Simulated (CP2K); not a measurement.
# SiO (SMILES O=[Si]) at PBE/DZVP-MOLOPT-SR-GTH (core potential)

Aim: the vertical ionisation energy of SiO at PBE/DZVP-MOLOPT-SR-GTH (core potential), from 2 runs. 

The calculation is run with CP2K 2026.2.

3 further runs of the same task are left out: 1 that didn't finish, 2 set aside as unsound or not needed.

## (1) The molecule

SiO: 2 atoms, total charge 0, spin state singlet. SMILES: `O=[Si]`. The shape is that of a PBE0-D4/def2-TZVP optimisation.

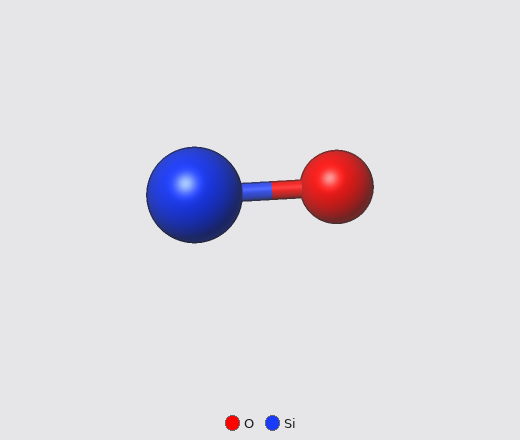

The structure, seen from a chosen angle (oxygen red, silicon blue).

## (2) A single-point energy at PBE/DZVP-MOLOPT-SR-GTH (core potential)

Contents of molecule.xyz:

```xyz
2

O     -0.640700     0.231500    -0.324000
Si     0.640700    -0.231500     0.324000
```

Contents of mol.inp:

```
&FORCE_EVAL
  METHOD Quickstep
  &DFT
    BASIS_SET_FILE_NAME BASIS_MOLOPT
    POTENTIAL_FILE_NAME GTH_POTENTIALS
    CHARGE 0
    MULTIPLICITY 1
    ! Quickstep
    &QS
      METHOD GPW
      EPS_DEFAULT 1.0E-10
    &END
    &MGRID
      CUTOFF 400
      REL_CUTOFF 50
      NGRIDS 4
    &END
    ! cluster boundary conditions
    &POISSON
      PERIODIC NONE
      POISSON_SOLVER MULTIPOLE
    &END
    ! SCF settings
    &SCF
      SCF_GUESS ATOMIC
      EPS_SCF 1.0E-06
      MAX_SCF 80
      ADDED_MOS 10
      &DIAGONALIZATION
        ALGORITHM STANDARD
      &END
      &MIXING
        METHOD BROYDEN_MIXING
        ALPHA 0.4
        NBUFFER 8
      &END
    &END
    &XC
      &XC_FUNCTIONAL PBE
      &END
    &END
    &PRINT
      &MOMENTS
        PERIODIC F
        REFERENCE COM
        MAX_MOMENT 1
      &END
      &MO ON
        ENERGIES T
        OCCUPATION_NUMBERS T
        NDIGITS 6
        &EACH
          QS_SCF 0
        &END
        ADD_LAST NUMERIC
      &END
      &HIRSHFELD OFF
      &END
    &END
  &END
  &SUBSYS
    ! box in angstrom
    &CELL
      ABC [angstrom] 8.3 7.5 7.6
      PERIODIC NONE
    &END
    &TOPOLOGY
      COORD_FILE_NAME molecule.xyz
      COORD_FILE_FORMAT XYZ
      &CENTER_COORDINATES
      &END
    &END
    &KIND O
      BASIS_SET DZVP-MOLOPT-SR-GTH-q6
      POTENTIAL GTH-PBE-q6
    &END
    &KIND Si
      BASIS_SET DZVP-MOLOPT-SR-GTH-q4
      POTENTIAL GTH-PBE-q4
    &END
  &END
&END

&GLOBAL
  PROJECT_NAME mol
  RUN_TYPE ENERGY
  PRINT_LEVEL MEDIUM
&END
```

Launch:

```bash
$ OMP_NUM_THREADS=1 cp2k.psmp -i mol.inp > mol.out 2>&1
```

What it wrote (excerpt; [...] marks lines left out):

```text
CP2K| version string:                                       CP2K version 2026.2
[...]
 GLOBAL| Method name                                                        CP2K
[...]
 GLOBAL| Run type                                                         ENERGY
[...]
 DFT| Spin restricted Kohn-Sham (RKS) calculation                            RKS
 DFT| Multiplicity                                                             1
[...]
 DFT| Charge                                                                   0
[...]
 FUNCTIONAL| PBE:
 QS| Method:                                                                 GPW
[...]
 QS| Density cutoff [a.u.]:                                                200.0
[...]
 QS| Relative density cutoff [a.u.]:                                        25.0
[...]
                             - Atoms:                                          2
[...]
                             - Spherical basis functions:                     26
[...]
 Number of electrons:                                                         10
[...]
     1 NoMix/Diag. 0.40E+00    0.5     0.49107498       -19.7317736357 -1.97E+01
[...]
    16 Broy./Diag. 0.40E+00    0.6     0.00000037       -19.9191008678  9.78E-07
  *** SCF run converged in    16 steps ***
[...]
  Overlap energy of the core charge distribution:               0.00000012470185
  Self energy of the core charge distribution:                -51.78419950713990
  Core Hamiltonian energy:                                     13.96169598385841
  Hartree energy:                                              22.51493618287526
  Exchange-correlation energy:                                 -4.61153365211652
  Total energy:                                               -19.91910086782090
[...]
                     Mulliken Population Analysis
 #  Atom  Element  Kind  Atomic population                           Net charge
       1     O        1          6.443089                             -0.443089
       2     Si       2          3.556911                              0.443089
 # Total charge                             10.000000                  0.000000
[...]
  Dipole moment [Debye]
    X=  0.2696836E+01 Y= -0.9805658E+00 Z=  0.1371776E+01  Total=      3.1805980
 ENERGY| Total FORCE_EVAL ( QS ) energy [hartree]            -19.919100867820902
[...]
```

Run time: 11 s. Hardware: 1 thread of Arm Neoverse V1, shared host; peak memory 0.74 GiB.

## (3) The doublet cation, same level

molecule.xyz is that of step 2.

Contents of molecule.inp:

```
&FORCE_EVAL
 METHOD QUICKSTEP
 &DFT
  BASIS_SET_FILE_NAME BASIS_MOLOPT
  POTENTIAL_FILE_NAME GTH_POTENTIALS
  CHARGE 1
  MULTIPLICITY 2
  UKS T
  &QS
   METHOD GPW
   EPS_DEFAULT 1.0E-10
  &END
  # plane-wave cutoff in Ry
  &MGRID
   CUTOFF 400
   REL_CUTOFF 50
   NGRIDS 4
  &END
  &POISSON
   PERIODIC NONE
   POISSON_SOLVER MULTIPOLE
  &END
  # SCF settings
  &SCF
   SCF_GUESS ATOMIC
   EPS_SCF 1.0E-06
   MAX_SCF 50
   &OT
    MINIMIZER DIIS
    PRECONDITIONER FULL_ALL
   &END
   &OUTER_SCF
    EPS_SCF 1.0E-06
    MAX_SCF 8
   &END
  &END
  &XC
   &XC_FUNCTIONAL PBE
   &END
  &END
  # extra output
  &PRINT
   &MOMENTS
    PERIODIC F
    REFERENCE COM
    MAX_MOMENT 1
   &END
   &MO_CUBES
    NLUMO 3
    NHOMO -1
    WRITE_CUBE F
   &END
   &HIRSHFELD OFF
   &END
  &END
 &END
 # atoms, cell and kinds
 &SUBSYS
  &CELL
   ABC 8.3 7.5 7.6
   PERIODIC NONE
  &END
  &TOPOLOGY
   COORD_FILE_NAME molecule.xyz
   COORD_FILE_FORMAT XYZ
   &CENTER_COORDINATES
   &END
  &END
  &KIND O
   BASIS_SET DZVP-MOLOPT-SR-GTH-q6
   POTENTIAL GTH-PBE-q6
  &END
  &KIND Si
   BASIS_SET DZVP-MOLOPT-SR-GTH-q4
   POTENTIAL GTH-PBE-q4
  &END
 &END
&END
&GLOBAL
 PROJECT molecule
 RUN_TYPE ENERGY
 PRINT_LEVEL MEDIUM
&END
```

Launch:

```bash
$ OMP_NUM_THREADS=1 cp2k.psmp molecule.inp > molecule.out
```

What it wrote (excerpt; [...] marks lines left out):

```text
CP2K| version string:                                       CP2K version 2026.2
[...]
 GLOBAL| Method name                                                        CP2K
[...]
 GLOBAL| Run type                                                         ENERGY
[...]
 DFT| Spin unrestricted (spin-polarized) Kohn-Sham calculation               UKS
 DFT| Multiplicity                                                             2
[...]
 DFT| Charge                                                                   1
[...]
 FUNCTIONAL| PBE:
 QS| Method:                                                                 GPW
[...]
 QS| Density cutoff [a.u.]:                                                200.0
[...]
 QS| Relative density cutoff [a.u.]:                                        25.0
[...]
                             - Atoms:                                          2
[...]
                             - Spherical basis functions:                     26
[...]
 Number of electrons:                                                          5
[...]
     1 OT DIIS     0.15E+00    0.9     0.10919631       -19.1153667555 -1.91E+01
[...]
    20 OT DIIS     0.15E+00    0.9     0.00000092       -19.5107200286 -1.59E-10
  *** SCF run converged in    20 steps ***
[...]
  Overlap energy of the core charge distribution:               0.00000012470185
  Self energy of the core charge distribution:                -51.78419950713990
  Core Hamiltonian energy:                                     13.52809951994317
  Hartree energy:                                              23.03422720668359
  Exchange-correlation energy:                                 -4.28884737277913
  Total energy:                                               -19.51072002859042
[...]
                     Mulliken Population Analysis
 #  Atom  Element  Kind  Atomic population (alpha,beta) Net charge  Spin moment
       1     O        1         3.297640     2.786081    -0.083720     0.511559
       2     Si       2         1.702360     1.213919     1.083720     0.488441
 # Total charge and spin        5.000000     4.000000     1.000000     1.000000
[...]
  Dipole moment [Debye]
    X=  0.3778391E+01 Y= -0.1375386E+01 Z=  0.1923590E+01  Total=      4.4573679
[...]
 HOMO - LUMO gap [eV] :    1.269558
 ENERGY| Total FORCE_EVAL ( QS ) energy [hartree]            -19.510720028590420
[...]
```

It took 20 s on 1 thread of Arm Neoverse V1, shared host; peak memory 0.56 GiB.

## (4) What came out

Level: PBE/DZVP-MOLOPT-SR-GTH (core potential).

```
                                          quantity         value
                         singlet SiO: total energy  -19.91910 Eh
                        singlet SiO: dipole moment        3.18 D
                          singlet SiO: HOMO energy      -6.98 eV
                          singlet SiO: LUMO energy      -2.44 eV
                        singlet SiO: HOMO–LUMO gap       4.54 eV
                      doublet cation: total energy  -19.51072 Eh
doublet cation: HOMO energy (highest over α and β)     -16.42 eV
 doublet cation: LUMO energy (lowest over α and β)     -15.15 eV
                              doublet cation: ⟨S²⟩         0.756
vertical ionisation energy (to the doublet cation)     11.113 eV
```

In words: Removing an electron at fixed nuclei costs 11.11 eV (256 kcal/mol). The negative HOMO energy of the first species, 6.98 eV, lies 4.13 eV below that difference.
